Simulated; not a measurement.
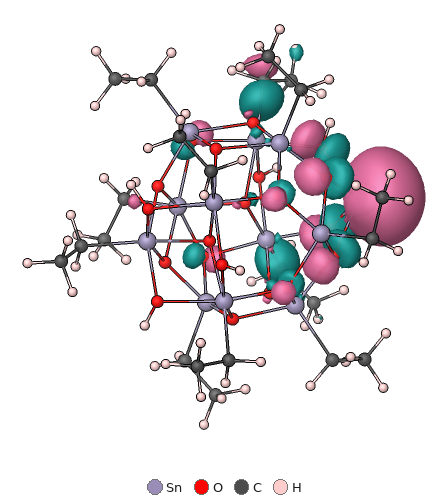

The picture shows: C$_{22}$H$_{61}$O$_{20}$Sn$_{12}$ (charge +1). One frontier orbital at ±0.08 Å⁻³ᐟ² (teal and pink are the two phases), seen at an oblique angle.

Geometry: PBE-D4/def2-SVP; core potentials replace the inner electrons of Sn; not at a stationary point (largest force 0.7 eV/Å).

These are results of RKS PBE0-D4/def2-SVP, not measurements.

C$_{22}$H$_{61}$O$_{20}$Sn$_{12}$ (charge +1), 115 atoms.

**Which orbital is it: HOMO or LUMO?**

The HOMO, at −8.71 eV. By Hirshfeld shares it lies mainly on Sn1 (about 45 %), O27 (about 5 %) and O28 (about 5 %).

Run time: the PBE0-D4/def2-SVP single point behind this (115 atoms in its input) took 23 s of wall time on one NVIDIA H100 GPU, with 11 threads of AMD EPYC 7R13. The host was shared, so the time is rough. The program was a development build.
